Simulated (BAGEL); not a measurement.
# A workflow on SiH4O2 (SMILES O[SiH2]O)

We compute a single-point energy (HF/def2-SV(P)), then the energy (NEVPT2(2,2)/def2-SV(P)), then a single-point energy (CASPT2(2,2)/def2-SV(P)) of SiH4O2. 

The results are computed with BAGEL 1.2.2.

2 further runs of the same task are left out: 2 set aside as unsound or not needed.

**1. The structure to begin with**

The species is SiH4O2 (7 atoms), meant as a singlet with charge 0. SMILES: `O[SiH2]O`. The Si2–O3 distance was set to 2.627 Å, away from the relaxed value. At this shape a bond of the SMILES string is far longer than usual.

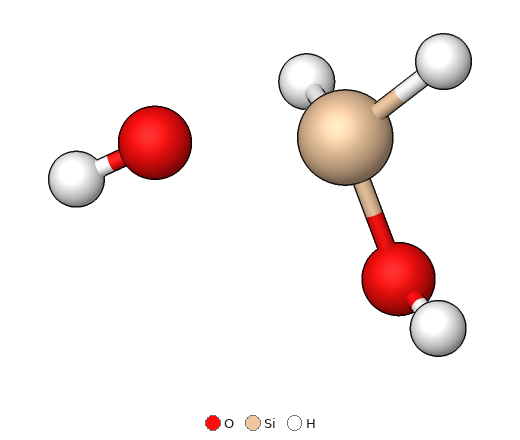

Viewed from a chosen angle; oxygen red, silicon light orange, hydrogen white.

**2. A single-point energy at HF/def2-SV(P) (density fitting with svp-jkfit) (run 1)**

The input, input.json:

```json
{ "bagel" : [

{
  "title" : "molecule",
  "basis" : "def2-sv_p_.json",
  "df_basis" : "svp-jkfit",
  "angstrom" : "true",
  "geometry" : [
    { "atom" : "O", "xyz" : [   -2.118701,    0.410590,   -0.416730 ] },
    { "atom" : "Si", "xyz" : [   -0.682141,    1.076660,    0.016890 ] },
    { "atom" : "O", "xyz" : [    1.274030,   -0.668570,    0.183160 ] },
    { "atom" : "H", "xyz" : [   -2.190211,    0.038870,   -1.297140 ] },
    { "atom" : "H", "xyz" : [   -0.206881,    2.047490,   -0.995710 ] },
    { "atom" : "H", "xyz" : [   -0.962851,    1.703310,    1.329230 ] },
    { "atom" : "H", "xyz" : [    1.219010,   -1.336090,    0.868560 ] }
  ]
},
{ "title" : "hf" },
{ "title" : "print", "file" : "orbitals.molden", "orbitals" : "true" }

]}
```

The basis set def2-SV(P) is read from a file made from the Basis Set Exchange's data (not shown).

Run with:

```sh
$ BAGEL_NUM_THREADS=1 BAGEL input.json > input.out
```

The log of the run:

```text
* using 1 threads per process

  ===============================================================
  ===============================================================

  *** Geometry ***

  { "atom" : "O", "xyz" : [     -4.003765,      0.775903,     -0.787506 ] },
  { "atom" : "Si", "xyz" : [     -1.289060,      2.034593,      0.031917 ] },
  { "atom" : "O", "xyz" : [      2.407568,     -1.263414,      0.346122 ] },
  { "atom" : "H", "xyz" : [     -4.138899,      0.073454,     -2.451239 ] },
  { "atom" : "H", "xyz" : [     -0.390948,      3.869195,     -1.881619 ] },
  { "atom" : "H", "xyz" : [     -1.819525,      3.218789,      2.511881 ] },
  { "atom" : "H", "xyz" : [      2.303595,     -2.524844,      1.641341 ] },

  Number of auxiliary basis functions:      354

  Since a DF basis is specified, we compute 2- and 3-index integrals:
    o Being stored without compression. Storage requirement is 0.008 GB

  Number of basis functions:       54
  Number of electrons      :       34

    * METHOD: MOLECULE                             0.08

  *** RHF ***

  === Nuclear Repulsion ===
   101.4772868331

      * DIIS with orbital gradients will be used.

  === RHF iteration (def2-sv_p_.json) ===
      0       -440.28589444          0.03722436           0.02
      1       -440.36253678          0.03448592           0.02
      2       -440.66264264          0.00426888           0.02
      3       -440.66749001          0.00181483           0.02
      4       -440.66858601          0.00038927           0.02
      5       -440.66872561          0.00015096           0.02
      6       -440.66874904          0.00005249           0.02
      7       -440.66875186          0.00001677           0.02
      8       -440.66875210          0.00000712           0.02
      9       -440.66875214          0.00000458           0.02
     10       -440.66875217          0.00000169           0.02
     11       -440.66875217          0.00000096           0.02
     12       -440.66875217          0.00000048           0.02
     13       -440.66875217          0.00000019           0.02
     14       -440.66875217          0.00000007           0.02
     15       -440.66875217          0.00000002           0.02
     16       -440.66875217          0.00000001           0.02
     17       -440.66875217          0.00000000           0.02
    * SCF iteration converged.

    * Permanent dipole moment:
           (    1.253984,    -0.767688,     0.284861) a.u.

    * METHOD: HF                                   0.41

    * METHOD: PRINT                                0.00

  ===============================================================
```

Wall time 0.62 s (1 thread of Arm Neoverse V2, shared host); peak memory 0.15 GiB.

**3. The energy at NEVPT2(2,2)/def2-SV(P) (density fitting with svp-jkfit) (run 2)**

The input, nevpt2.json:

```json
{ "bagel": [

{
  "title": "molecule",
  "basis": "def2-sv_p_.json",
  "df_basis": "svp-jkfit",
  "angstrom": true,
  "geometry": [
    { "atom": "O", "xyz": [      -2.118701,       0.410590,      -0.416730 ] },
    { "atom": "Si", "xyz": [      -0.682141,       1.076660,       0.016890 ] },
    { "atom": "O", "xyz": [       1.274030,      -0.668570,       0.183160 ] },
    { "atom": "H", "xyz": [      -2.190211,       0.038870,      -1.297140 ] },
    { "atom": "H", "xyz": [      -0.206881,       2.047490,      -0.995710 ] },
    { "atom": "H", "xyz": [      -0.962851,       1.703310,       1.329230 ] },
    { "atom": "H", "xyz": [       1.219010,      -1.336090,       0.868560 ] }
  ]
},

{ "title": "hf" },

{ "title": "nevpt2", "nstate": 1, "nact": 2, "nclosed": 16, "active": [17, 18], "maxiter": 200, "natocc": true, "ncore": 7 },

{ "title": "print", "file": "orbitals.molden", "orbitals": true }

]}
```

The basis set def2-SV(P) is read from a file made from the Basis Set Exchange's data (not shown).

Run with:

```sh
$ BAGEL_NUM_THREADS=1 BAGEL nevpt2.json > nevpt2.out
```

The log of the run:

```text
* using 1 threads per process

  ===============================================================
  ===============================================================

  *** Geometry ***

  { "atom" : "O", "xyz" : [     -4.003765,      0.775903,     -0.787506 ] },
  { "atom" : "Si", "xyz" : [     -1.289060,      2.034593,      0.031917 ] },
  { "atom" : "O", "xyz" : [      2.407568,     -1.263414,      0.346122 ] },
  { "atom" : "H", "xyz" : [     -4.138899,      0.073454,     -2.451239 ] },
  { "atom" : "H", "xyz" : [     -0.390948,      3.869195,     -1.881619 ] },
  { "atom" : "H", "xyz" : [     -1.819525,      3.218789,      2.511881 ] },
  { "atom" : "H", "xyz" : [      2.303595,     -2.524844,      1.641341 ] },

  Number of auxiliary basis functions:      354

  Since a DF basis is specified, we compute 2- and 3-index integrals:
    o Being stored without compression. Storage requirement is 0.008 GB

  Number of basis functions:       54
  Number of electrons      :       34

    * METHOD: MOLECULE                             0.08

  *** RHF ***

  === Nuclear Repulsion ===
   101.4772868331

      * DIIS with orbital gradients will be used.

  === RHF iteration (def2-sv_p_.json) ===
      0       -440.28589444          0.03722436           0.02
      1       -440.36253678          0.03448592           0.02
      2       -440.66264264          0.00426888           0.02
[... 14 lines of this table left out ...]
     17       -440.66875217          0.00000000           0.02
    * SCF iteration converged.

    * Permanent dipole moment:
           (    1.253984,    -0.767688,     0.284861) a.u.

    * METHOD: HF                                   0.40

    * freezing 7 orbitals
  ---------------------------
      CASSCF calculation
  ---------------------------

    ==== Active orbitals : =====
         Orbital 17
         Orbital 18
    ============================

    * nstate   :      1
    * nclosed  :     16
    * nact     :      2
    * nvirt    :     36
  === CASSCF iteration (def2-sv_p_.json) ===

    * Using the second-order algorithm

      0  0      -440.68733622     8.40e-03      0.01

      1  0      -440.71196308     2.26e-03      0.10
[... 41 lines of this table left out ...]
     22  0      -440.71613891     7.20e-09      0.08

    * Second-order optimization converged. *

     guess   0:   closed 1.                   open ..

  === FCI iteration ===

      0  0      -440.65846252     9.19e-02      0.00
      1  0      -440.70964476     2.53e-02      0.00
      2  0 *    -440.71613891     2.38e-16      0.00

     * ci vector, state   0, <S^2> = 0.0000
       2.     0.9522458808
       .2    -0.3053322492

  === DF-NEVPT2 calculation ===

    * 3-index integral transformation done
    * assembly done

      NEVPT2 correlation energy:   -0.4182671483      0.04

          (+0)     -0.3242040507
          (+0)'    -0.0307568179
          (+1)     -0.0171591800
          (+1)'    -0.0000000000
          (+2)     -0.0006803329
          (-1)     -0.0429536896
          (-1)'     0.0000000000
          (-2)     -0.0025130771

      NEVPT2 total energy:       -441.1344060619

    * METHOD: NEVPT2                               2.55

    * METHOD: PRINT                                0.00

  ===============================================================
```

It took 3.3 s on 1 thread of Arm Neoverse V2, shared host; peak memory 0.15 GiB.

**4. A single-point energy at CASPT2(2,2)/def2-SV(P) (density fitting with svp-jkfit) (run 3)**

The input, calc.json:

```json
{ "bagel": [

{
  "title": "molecule",
  "basis": "def2-sv_p_.json",
  "df_basis": "svp-jkfit",
  "angstrom": true,
  "geometry": [
    { "atom": "O", "xyz": [   -2.118701,    0.410590,   -0.416730 ] },
    { "atom": "Si", "xyz": [   -0.682141,    1.076660,    0.016890 ] },
    { "atom": "O", "xyz": [    1.274030,   -0.668570,    0.183160 ] },
    { "atom": "H", "xyz": [   -2.190211,    0.038870,   -1.297140 ] },
    { "atom": "H", "xyz": [   -0.206881,    2.047490,   -0.995710 ] },
    { "atom": "H", "xyz": [   -0.962851,    1.703310,    1.329230 ] },
    { "atom": "H", "xyz": [    1.219010,   -1.336090,    0.868560 ] }
  ]
},
{
  "title": "hf"
},
{
  "title": "casscf",
  "nstate": 1,
  "nact": 2,
  "nclosed": 16,
  "nspin": 0,
  "active": [17, 18],
  "maxiter": 200,
  "natocc": true
},
{
  "title": "print",
  "file": "orbitals.molden",
  "orbitals": true
},
{
  "title": "smith",
  "method": "caspt2",
  "ms": true,
  "xms": true,
  "sssr": true,
  "shift": 0.2,
  "shift_imag": true,
  "ncore": 7
}

]}
```

The basis set def2-SV(P) is read from a file made from the Basis Set Exchange's data (not shown).

Run with:

```sh
$ BAGEL_NUM_THREADS=1 BAGEL calc.json > calc.out
```

The log of the run:

```text
* using 1 threads per process

  ===============================================================
  ===============================================================

  *** Geometry ***

  { "atom" : "O", "xyz" : [     -4.003765,      0.775903,     -0.787506 ] },
  { "atom" : "Si", "xyz" : [     -1.289060,      2.034593,      0.031917 ] },
  { "atom" : "O", "xyz" : [      2.407568,     -1.263414,      0.346122 ] },
  { "atom" : "H", "xyz" : [     -4.138899,      0.073454,     -2.451239 ] },
  { "atom" : "H", "xyz" : [     -0.390948,      3.869195,     -1.881619 ] },
  { "atom" : "H", "xyz" : [     -1.819525,      3.218789,      2.511881 ] },
  { "atom" : "H", "xyz" : [      2.303595,     -2.524844,      1.641341 ] },

  Number of auxiliary basis functions:      354

  Since a DF basis is specified, we compute 2- and 3-index integrals:
    o Being stored without compression. Storage requirement is 0.008 GB

  Number of basis functions:       54
  Number of electrons      :       34

    * METHOD: MOLECULE                             0.08

  *** RHF ***

[... 11 lines left out ...]
    * SCF iteration converged.
[... 1 line left out ...]
    * Permanent dipole moment:
[... 27 lines left out ...]
    * Second-order optimization converged. *
[... 9 lines left out ...]
     * ci vector, state   0, <S^2> = 0.0000
[... 16 lines left out ...]
    * Zeroth order energy : state  0       -0.6536593522
[... 3 lines left out ...]
      -------------------------------------------  CASPT2 iteration  ---------------------------------------------------
       #      aibj      arbs      arbi      airj      risj      airs      arst      rist         Etot      error   time
      ------------------------------------------------------------------------------------------------------------------

       0  -0.32363  -0.00294  -0.04340  -0.01839  -0.00096  -0.02901  -0.00000  -0.00000   -0.4183186  0.0019790   0.02
       1  -0.32377  -0.00295  -0.04355  -0.01856  -0.00100  -0.02936  -0.00000  -0.00000   -0.4191997  0.0002582   0.02
       2  -0.32377  -0.00296  -0.04354  -0.01857  -0.00101  -0.02937  -0.00000  -0.00000   -0.4192187  0.0000453   0.02
       3  -0.32377  -0.00296  -0.04354  -0.01856  -0.00101  -0.02938  -0.00000  -0.00000   -0.4192192  0.0000087   0.02
       4  -0.32377  -0.00296  -0.04354  -0.01856  -0.00101  -0.02938   0.00000  -0.00000   -0.4192192  0.0000014   0.02
       5  -0.32377  -0.00296  -0.04354  -0.01856  -0.00101  -0.02938  -0.00000  -0.00000   -0.4192192  0.0000003   0.02

      ------------------------------------------------------------------------------------------------------------------

    * CASPT2 energy : state  0     -441.1371708715
        w/o shift correction       -441.1353580981
        reference weight              0.8897939729

    * METHOD: SMITH                                0.17

  ===============================================================
```

Run time: 3.3 s. Hardware: 1 thread of Arm Neoverse V2, shared host; peak memory 0.15 GiB.

**5. Summary of results**

```
                                   quantity          value
         run 1, HF/def2-SV(P): total energy  -440.66875 Eh
        run 1, HF/def2-SV(P): dipole moment         3.81 D
          run 1, HF/def2-SV(P): HOMO energy      -10.09 eV
          run 1, HF/def2-SV(P): LUMO energy        1.41 eV
        run 1, HF/def2-SV(P): HOMO–LUMO gap       11.50 eV
run 2, NEVPT2(2,2)/def2-SV(P): total energy  -441.13441 Eh
run 3, CASPT2(2,2)/def2-SV(P): total energy  -441.13717 Eh
```
